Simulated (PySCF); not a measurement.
**C₇H₁₄BFSi: density, localisation and related maps**

```xyz
24

C     3.2415    0.4497    0.1300
C     2.7900   -0.9602   -0.2232
C     1.4380   -0.9839   -0.9299
Si   -0.0133   -0.3766    0.1662
B     0.1636    1.5363    0.6355
F     0.0307    1.9346    1.8891
C    -1.5911   -0.6878   -0.8522
C    -2.7896   -1.4025   -0.2603
C    -2.9208   -0.1222   -0.4053
C    -3.6429    1.1440   -0.2743
H     2.5320    0.9233    0.8089
H     4.2169    0.4313    0.6115
H     3.3117    1.0617   -0.7668
H     3.5470   -1.4167   -0.8682
H     2.7312   -1.5607    0.6870
H     1.5003   -0.3691   -1.8301
H     1.2358   -2.0020   -1.2642
H    -0.0702   -1.2929    1.3288
H     0.3414    2.4286   -0.1187
H    -1.4505   -0.7915   -1.9298
H    -3.1601   -2.3515    0.0357
H    -3.0754    1.8206    0.3673
H    -3.7463    1.6195   -1.2500
H    -4.6317    0.9881    0.1540
```

Geometry: GFN2-xTB.

Computed with PySCF, PBE0/pcSseg-1, SCF density, gas phase, non-relativistic.

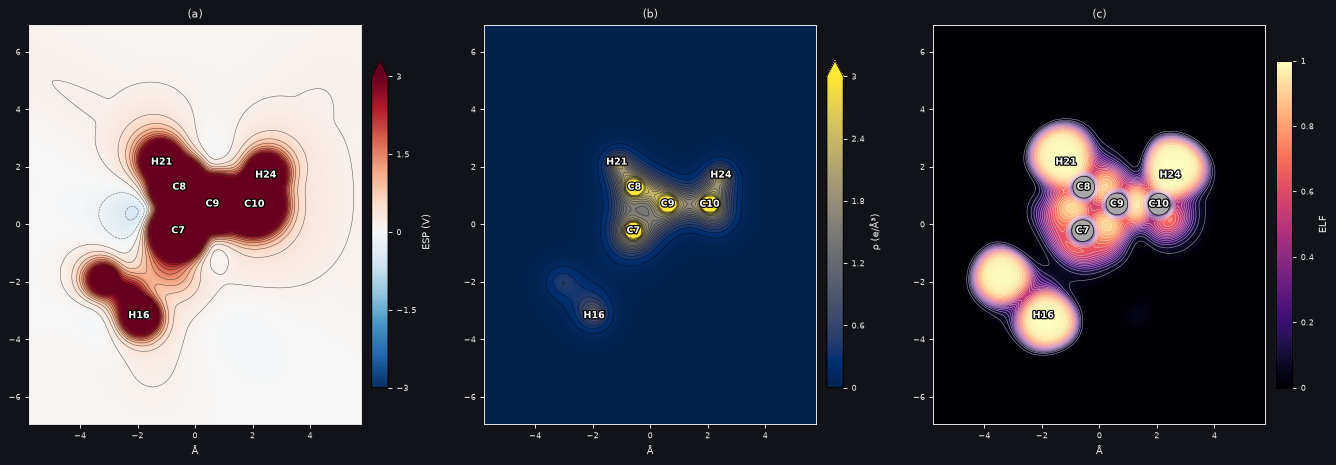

Figure 1. (a) electrostatic potential; (b) electron density; (c) ELF on the plane of atoms C7, C9 and C10. Grey discs cover the atomic cores in the ELF map.

Q: What does the map show?

A: The section cuts through C and H sites.
C–C (1.30 Å): ρ is about 2.3 e/Å³ halfway; the ELF peaks at about 0.85 between the atoms (a short, multiple covalent bond).
C–H (1.06 Å): the density is about 2.1 e/Å³ at the midpoint; the ELF climbs to about 1 towards the hydrogen, as it does in any bond to H; an ordinary covalent bond to hydrogen.
C–C (1.46 Å): the density is about 1.8 e/Å³ at the midpoint; the ELF peaks at about 0.95 between the atoms, as expected for a shared electron pair.
In this plane, outside the dense part of the molecule, the potential is most negative (−0.5 V) near C7.

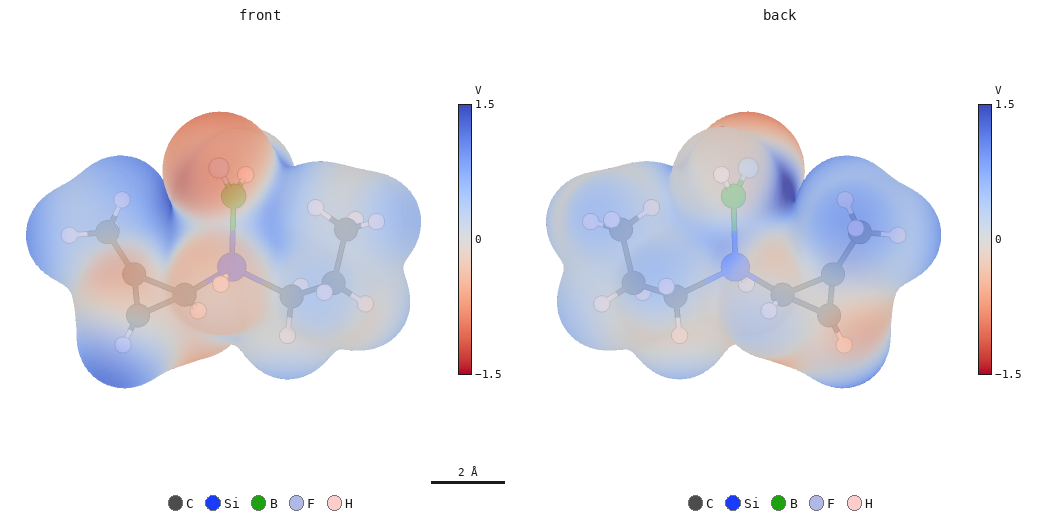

Figure 2. The electrostatic potential painted on the density surface at 0.002 e/bohr³, seen from the front and from behind; the colour scale runs from red (negative) to blue (positive).

Q: Which sites attract a positive test charge, and which a negative one?

A: A positive charge is drawn to the negative regions and a negative charge to the positive ones. The most negative region (about −0.8 V) lies over F6, the most positive (about +1.4 V) over B5.

Q: How polar is the molecule by this calculation?

A: Its dipole moment is 1.30 D.

Run time: the PBE0/pcSseg-1 NMR shielding run behind this (24 atoms in its input) took 2.2 min of wall time on one thread of Arm Neoverse N1, with a peak memory of 1.2 GiB. The host was shared, so the time is rough.
